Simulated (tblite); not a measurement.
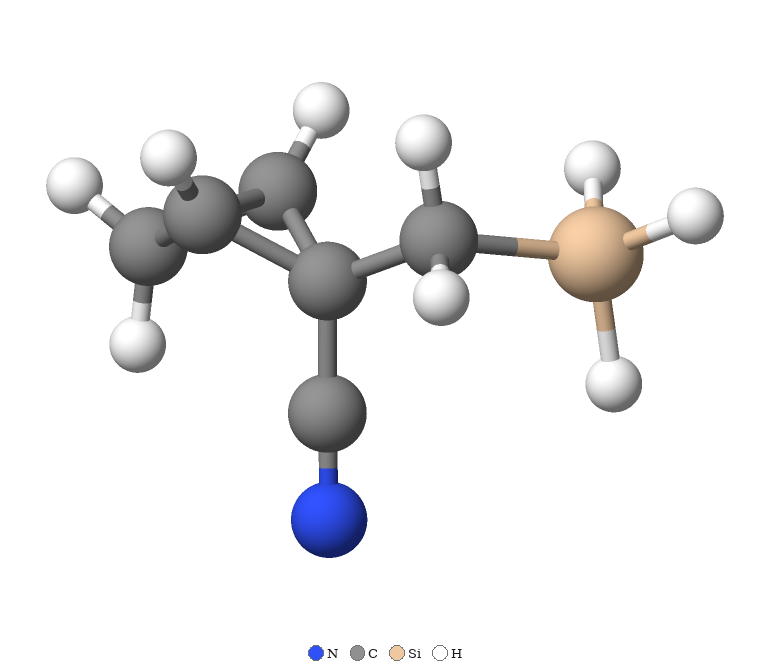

Figure made from data computed with tblite.

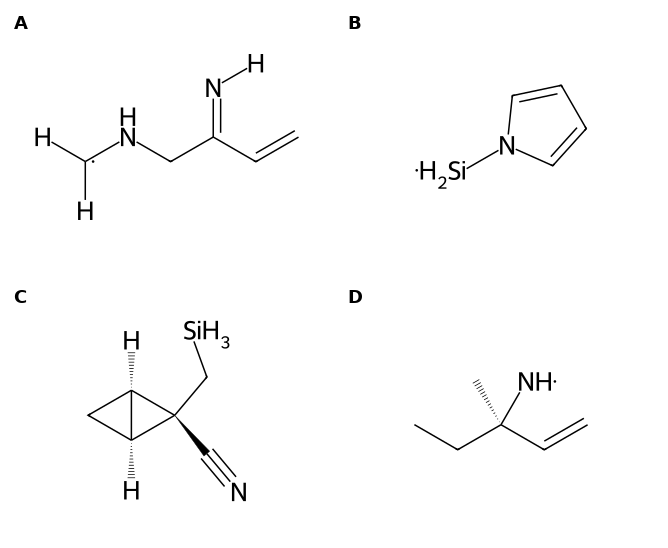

The first picture shows one of the molecules drawn in the second. Which?

Answer. C, `N#C[C@]1(C[SiH3])[C@@H]2C[C@@H]21`.

Timing: 4 timed runs behind this (inputs of 12 to 19 atoms) took 0.28 to 0.61 s of wall time each, on one thread of Arm Neoverse V1. The hosts were shared, so the times are rough.
